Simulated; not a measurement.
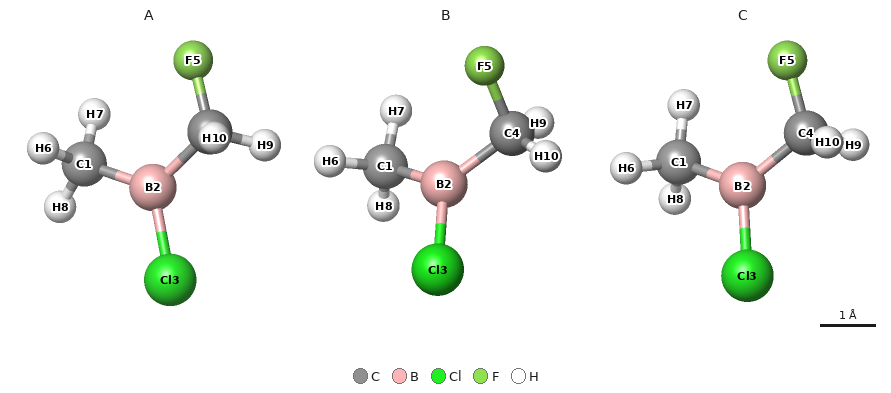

3 geometries from one relaxation of C2H5BClF (coarse preliminary run), in shuffled order. Style: ball-and-stick. Shown at a tilt.

The start comes from a force field.

Theory: RKS PBE-D4/def2-SVP. Settings: force threshold 0.03 eV/Å; at most 200 steps.

### Put them in the order of the run, from the start to the converged end.

B, C, A. They are steps 0, 4, 22, at +11.4 kcal/mol, +0.75 kcal/mol relative to the last. Cl3 moves most after the best rigid fit: 0.92 Å. Largest moves by element: Cl 0.92 Å, H 0.86 Å, F 0.72 Å, B 0.23 Å, C 0.12 Å. Some distances before and after: C4–H10 1.034 → 1.118 Å, C1–H8 1.046 → 1.106 Å, C1–H6 1.161 → 1.116 Å, B2–Cl3 1.815 → 1.777 Å. Among the angles between lasting bonds that change: H9–C4–H10 114.4° → 105.1°, B2–C4–F5 107.4° → 113.0°, B2–C4–H9 105.5° → 109.7°. Among other motions, groups turn about B2–C4 by about 65°, C1–B2 by about 35°. Over 21 accepted moves (22 points after the start) the energy falls by 11.4 kcal/mol. The largest force component goes from 3.4 to 0.012 eV/Å. The line search rejected the trial step at point 17 of the run, counted from 0. The forces were under the threshold at step 8 (counted from 0), but the run went on from there.

Time and hardware: a run of the calculation behind this (10 atoms in its input) took 21 s on 4 threads of Intel Xeon Platinum 8488C. The host was shared, and the program was a development build.
